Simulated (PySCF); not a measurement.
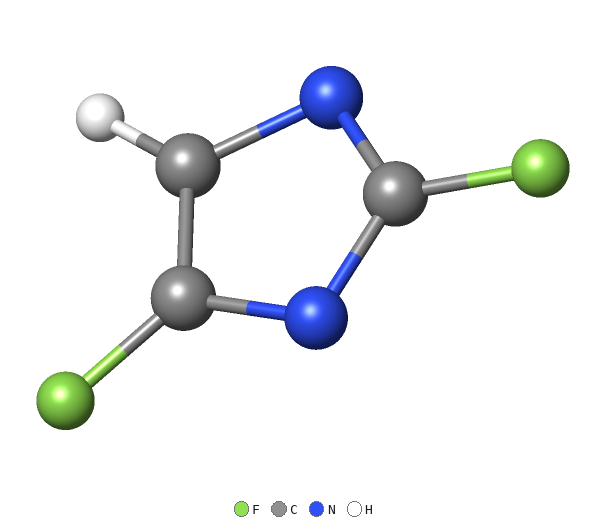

The picture comes from a calculation with PySCF.

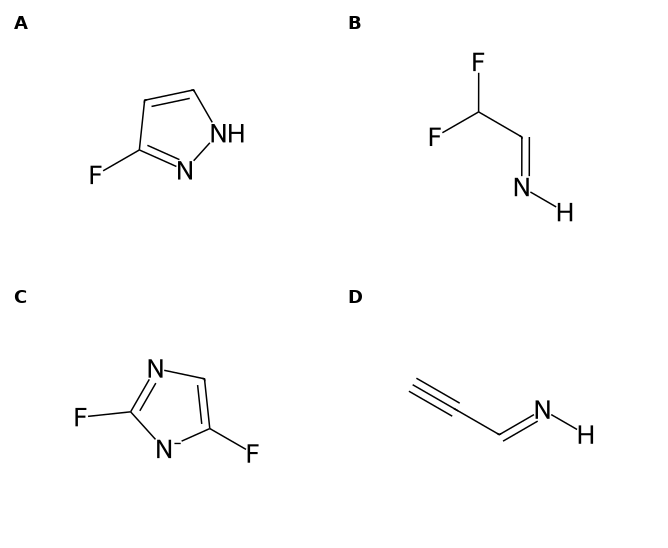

Which structural formula matches the 3D model?

Answer. C, `Fc1cnc(F)[n-]1`.

Run times: 4 timed runs behind this (inputs of 7 to 9 atoms) took 4.1 to 29 s of wall time each, on one thread (processor not recorded).
